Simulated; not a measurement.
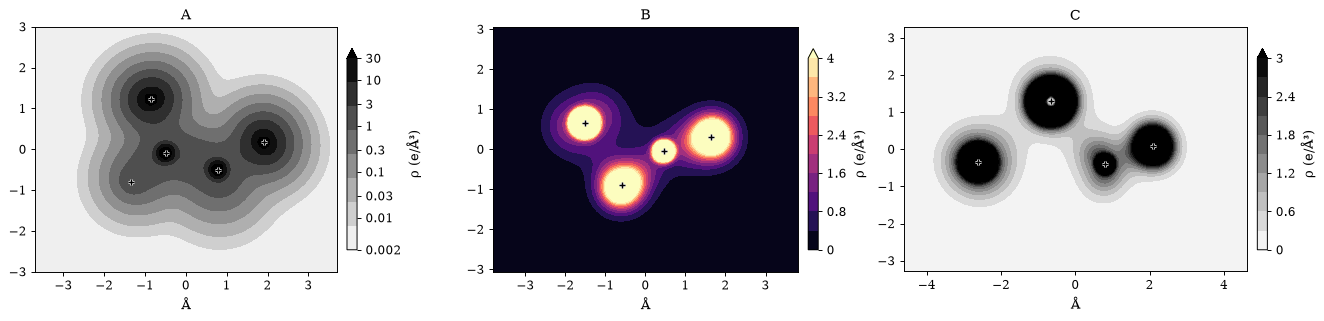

The total electron density of 3 systems, each on a plane through atoms (crosses mark nuclei in the plane).

The calculation used isolated molecule in a Gaussian basis; Kohn-Sham density functional theory, functional PBE0.

System 1: BO₂S (SMILES [O-]B1OS1) (charge −1), the molecular plane. Geometry: PBE0-D3(BJ)/def2-SVPD.

```yaml
atoms:
  - { symbol: B, position_ang: [-2.3766, -0.2371, 0.9831] }
  - { symbol: O, position_ang: [-2.9539, -1.2300, 1.4631] }
  - { symbol: O, position_ang: [-1.3570, 0.6068, 0.7573] }
  - { symbol: S, position_ang: [-2.6240, 1.4406, -0.2494] }
```

System 2: CH₂BrFSn (SMILES F[CH2][Sn][Br]), the plane of atoms F3, C1 and Sn4. Geometry: PBE0-D3(BJ)/def2-SVP; core potentials replace the inner electrons of Sn.

```xyz
6

C    -0.1910    0.7045   -0.0586
Br    0.1713   -2.6671   -0.4596
F     0.1792    2.0189    0.1337
Sn    1.6132   -0.5980   -0.0967
H    -0.7485    0.6074   -1.0087
H    -0.8722    0.3847    0.7519
```

System 3: C₂HF₂ (SMILES F[C][CH]F) (doublet), the molecular plane. Geometry: BLYP-D3(BJ)/def2-SVP.

```xyz
5

C    -1.0413    0.1333    0.1340
C    -0.5618   -0.9864   -0.4142
F    -0.6613   -2.2488   -0.0586
F    -1.7900    0.1438    1.2707
H    -0.8580    1.1239   -0.3050
```

Question: Match each panel to its system.

Answer: Panel A is system 3, C₂HF₂: the plane holds C, F and H. C–F (1.32 Å): the density is about 2.5 e/Å³ at the midpoint. Panel B is system 1, BO₂S: the plane holds B, O and S. B–O (1.24 Å): ρ at the midpoint is about 2.7 e/Å³. Panel C is system 2, CH₂BrFSn: the plane holds C, Br, F and Sn. C–F (1.38 Å): the density is about 2.1 e/Å³ at the midpoint, with its minimum of 1.7 e/Å³ about 0.5 Å from C.

Time and hardware: 3 timed runs behind this (inputs of 4 to 6 atoms) needed 9.6 to 38 s of wall time each, on one thread of AMD EPYC (Zen 3) or Intel Xeon at 2.5 GHz (Skylake/Cascade Lake). Launch command: `dft run input.yaml --threads 1 --pin off --max-ram 2610MiB --events-out events.jsonl --progress --plain --runs-dir runs`. The hosts were shared, and the program was a development build.
